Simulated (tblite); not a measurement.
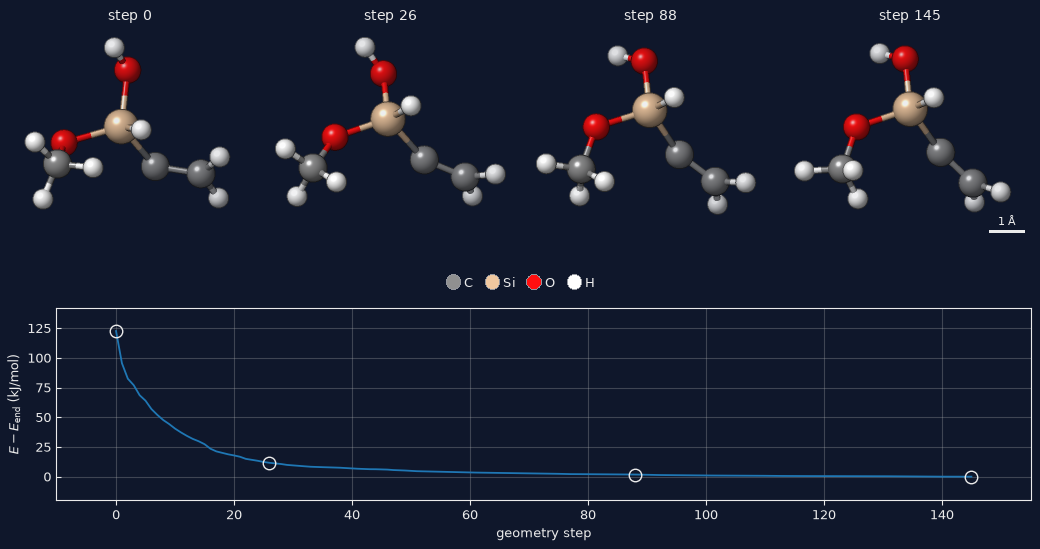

Frames of a relaxation of C3H7O2Si (multiplicity 2), marked on the history of the run. The picture is a ball-and-stick view, seen from a free direction.

Theory: GFN2-xTB geometry optimisation, gas phase in tblite 0.8.0. 

Describe the path.

After 145 geometry steps the energy has fallen by 122.6 kJ/mol. An H atom moves most after the best rigid fit: 1.17 Å. Largest moves by element: H 1.17 Å, O 0.84 Å, Si 0.74 Å, C 0.64 Å. Near-neighbour distances that change, for instance: O–Si 1.716 → 1.620 Å, O–Si 1.708 → 1.632 Å, C–C 1.345 → 1.292 Å, H–O 0.989 → 0.953 Å. Among the angles between lasting bonds that change: C–C–Si 119.8° → 153.8°, Si–O–C 108.4° → 127.3°, Si–O–H 110.9° → 119.8°. Groups turn about O–Si by about 100°, C–O by about 70°, O–Si by about 50°. Cost: 1.6 s on 1 thread of AMD EPYC, with other jobs on the host. From step 0 to 26: an H atom moves most (0.77 Å), energy −110.9 kJ/mol. From step 26 to 88: an H atom moves most (0.73 Å), energy −9.89 kJ/mol. From step 88 to 145: an H atom moves most (0.62 Å), energy −1.80 kJ/mol.
